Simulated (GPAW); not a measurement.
# Deformation density of ZrB₂

ZrB₂ (space group P6/mmm, No. 191), a = 3.172 Å and c = 3.530 Å. The map shows the electron density less that of free, spherical, neutral atoms set at the same places, in a plane through a B atom and its nearest neighbour. It comes from a density by PBE in GPAW (a 550 eV cutoff and 8 × 8 × 7 k-points). The geometry is the one relaxed with PBE. Red marks more electrons than in the free atoms, blue fewer; grey discs hide the 0.65 Å about each nucleus in or near the plane.

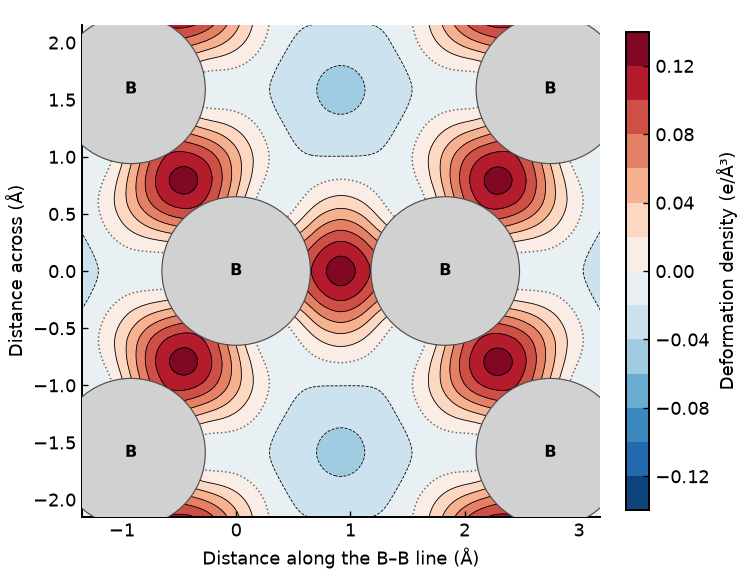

The two atoms are 1.83 Å apart, and the deformation density between them is highest about halfway, at 0.139 e/Å³. Such a ridge between two nuclei is what a covalent bond looks like: electrons are shared there. Counted over the region closer to an atom than to any other, the charges are B −0.18 e and Zr +0.35 e (positive where electrons were lost). Charges counted in this way are much smaller than oxidation numbers.

Unless a measurement is named, the values are calculated.

Cost of the run (GPAW, SCF and density, PBE, ZrB2, 3 atoms, k-mesh 8×8×7, cutoff 550 eV): 6.3 s of wall time on 4 MPI ranks of Arm Neoverse V2, shared host.
